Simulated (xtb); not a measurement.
# AlHF2 (SMILES [F][AlH][F]) at GFN1-xTB

Aim: the vertical ionisation energy of AlHF2 at GFN1-xTB, from 2 runs. 

Program for the calculation: xtb 6.7.1 later snapshot.

10 further runs of the same task are left out: 10 set aside as unsound or not needed.

## 1. The structure to begin with

AlHF2 has 4 atoms, charge 0, and is taken as a singlet. As SMILES, `[F][AlH][F]`. Geometry: a GFN2-xTB relaxation, a rough one for these elements and not checked as a minimum.

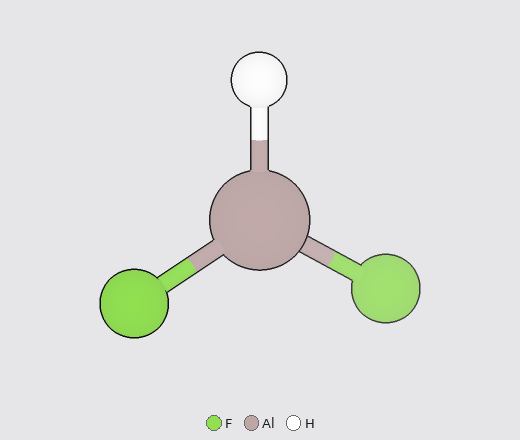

The structure, seen from a chosen angle (fluorine green, aluminium light grey, hydrogen white).

## 2. Energy and gradient at GFN1-xTB

File mol.coord:

```
$coord
      0.009486425146     -1.811529257589      2.482873360623  f
      0.046449468143      0.037756727970     -0.009165171704  al
     -2.285378083339      0.010639158082     -2.056721222259  f
      2.229442190050      1.763133371537     -0.416986966660  h
$end
```

Run with:

```
$ xtb mol.coord --gfn 1 --json --grad --parallel 1 > mol.out
```

Standard output (excerpt; [...] marks lines left out):

```text
* xtb version 6.7.1
[...]
          :  # basis functions                  20          :
[...]
          :  # electrons                        18          :
[...]
          :  Hamiltonian                  GFN1-xTB          :
[...]
          :  net charge                          0          :
          :  unpaired electrons                  0          :
[...]
   *** convergence criteria satisfied after 8 iterations ***
[...]
         ::                     SUMMARY                     ::
         :::::::::::::::::::::::::::::::::::::::::::::::::::::
         :: total energy             -12.239889315196 Eh    ::
         :: gradient norm              0.014139919524 Eh/a0 ::
         :: HOMO-LUMO gap              5.832731802004 eV    ::
         ::.................................................::
         :: SCC energy               -12.264221116919 Eh    ::
         :: -> electrostatic           0.047203472442 Eh    ::
         :: repulsion energy           0.024800475369 Eh    ::
         :: dispersion energy         -0.000468673646 Eh    ::
         :: halogen bond corr.         0.000000000000 Eh    ::
         :: add. restraining           0.000000000000 Eh    ::
         :: total charge               0.000000000000 e     ::
         :::::::::::::::::::::::::::::::::::::::::::::::::::::
[...]
         9        2.0000           -0.4982471             -13.5580 (HOMO)
        10                         -0.2838981              -7.7253 (LUMO)
[...]
     #   Z sym  total        # sym  WBO       # sym  WBO       # sym  WBO
 ---------------------------------------------------------------------------
     1   9      1.187 --     2      1.111
     2  13      3.137 --     3      1.111     1      1.111     4      0.915
     3   9      1.187 --     2      1.111
     4   1      1.004 --     2      0.915
 ---------------------------------------------------------------------------
[...]
          | TOTAL ENERGY              -12.239889315196 Eh   |
          | GRADIENT NORM               0.014139919524 Eh/α |
          | HOMO-LUMO GAP               5.832731802004 eV   |
           -------------------------------------------------
[...]
```

Standard error:

```text
normal termination of xtb
```

Wall time 0.013 s (1 thread of Arm Neoverse V2, shared host).

## 3. The doublet cation at the same level

File geom.xyz:

```xyz
4

F      0.00502    -0.95862     1.31388
Al     0.02458     0.01998    -0.00485
F     -1.20937     0.00563    -1.08837
H      1.17977     0.93301    -0.22066
```

Run with:

```
$ xtb geom.xyz --json --gfn 1 -c 1 --uhf 1 --grad > run.log
```

Standard output (excerpt; [...] marks lines left out):

```text
* xtb version 6.7.1
[...]
          :  # basis functions                  20          :
[...]
          :  # electrons                        17          :
[...]
          :  Hamiltonian                  GFN1-xTB          :
[...]
          :  net charge                          1          :
          :  unpaired electrons                  1          :
[...]
   *** convergence criteria satisfied after 11 iterations ***
[...]
         ::                     SUMMARY                     ::
         :::::::::::::::::::::::::::::::::::::::::::::::::::::
         :: total energy             -11.597297491503 Eh    ::
         :: gradient norm              0.032630796709 Eh/a0 ::
         :: HOMO-LUMO gap              5.983721210226 eV    ::
         ::.................................................::
         :: SCC energy               -11.621629293227 Eh    ::
         :: -> electrostatic           0.163286893813 Eh    ::
         :: repulsion energy           0.024800475370 Eh    ::
         :: dispersion energy         -0.000468673646 Eh    ::
         :: halogen bond corr.         0.000000000000 Eh    ::
         :: add. restraining           0.000000000000 Eh    ::
         :: total charge               1.000000000000 e     ::
         :::::::::::::::::::::::::::::::::::::::::::::::::::::
[...]
         9        1.0000           -0.7884232             -21.4541 (HOMO)
        10                         -0.5685255             -15.4704 (LUMO)
[...]
     #   Z sym  total        # sym  WBO       # sym  WBO       # sym  WBO
 ---------------------------------------------------------------------------
     1   9      1.429 --     2      1.177     3      0.151     4      0.101
     2  13      2.951 --     3      1.177     1      1.177     4      0.597
     3   9      1.429 --     2      1.177     1      0.151     4      0.101
     4   1      0.798 --     2      0.597     1      0.101     3      0.101
 ---------------------------------------------------------------------------
[...]
          | TOTAL ENERGY              -11.597297491503 Eh   |
          | GRADIENT NORM               0.032630796709 Eh/α |
          | HOMO-LUMO GAP               5.983721210226 eV   |
           -------------------------------------------------
[...]
```

Standard error:

```text
normal termination of xtb
```

Wall time 0.013 s (1 thread of Arm Neoverse V2, shared host).

## 4. Results

At GFN1-xTB:

| quantity | value |
| --- | --- |
| singlet AlHF2: total energy | -12.23989 Eh |
| singlet AlHF2: dipole moment | 2.16 D |
| singlet AlHF2: HOMO energy | -13.56 eV |
| singlet AlHF2: LUMO energy | -7.73 eV |
| singlet AlHF2: HOMO–LUMO gap | 5.83 eV |
| singlet AlHF2: dispersion energy | -1.23 kJ/mol |
| singlet AlHF2: largest force on an atom | 0.495 eV/Å |
| doublet cation: total energy | -11.59730 Eh |
| doublet cation: HOMO energy (partly filled) | -21.45 eV |
| doublet cation: LUMO energy | -15.47 eV |
| doublet cation: dispersion energy | -1.23 kJ/mol |
| doublet cation: largest force on an atom | 1.245 eV/Å |
| vertical ionisation energy (to the doublet cation) | 17.486 eV |

What this shows: The vertical ionisation energy comes to 17.49 eV (403 kcal/mol). The largest force (singlet AlHF2) is 0.49 eV/Å: the shape isn't a stationary point for this species at this level. No empirical shift is applied, and without it xTB methods put this difference several eV too high. Mulliken charges (doublet cation) run from -0.12 on F1 to +0.93 on Al2.
